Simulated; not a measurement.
# Relaxation around Al on the K site in KCl

Al on the K site in KCl, a crystal with space group Fm3̄m: charge state +2, in a supercell of 64 atoms. The atoms were relaxed with PBE.

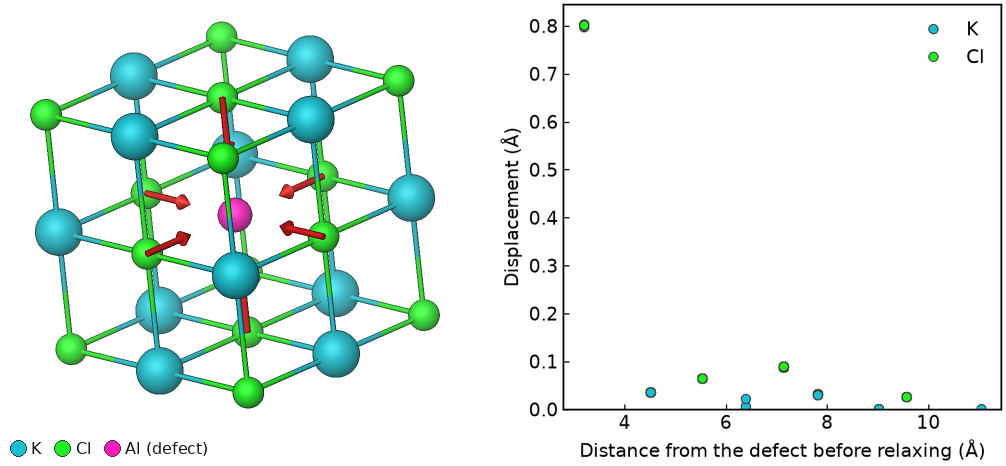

Left: the surroundings of the defect before relaxing, with arrows 2 times as long as the displacements. Right: how far each other atom moves.

The nearest neighbours of the Al atom are six Cl. Their distance from it shrinks from 3.19 to 2.39 Å on average. The largest displacement of another atom is 0.80 Å; beyond 6.4 Å, half the shortest distance between a defect and its periodic image, no atom moves by more than 0.10 Å.

The run (relaxation of atoms, PBE, K31AlCl32, 64 atoms, charge +2, k-mesh 1×1×1, cutoff 420 eV) took 2 min on 4 threads of Arm Neoverse V1, shared host.
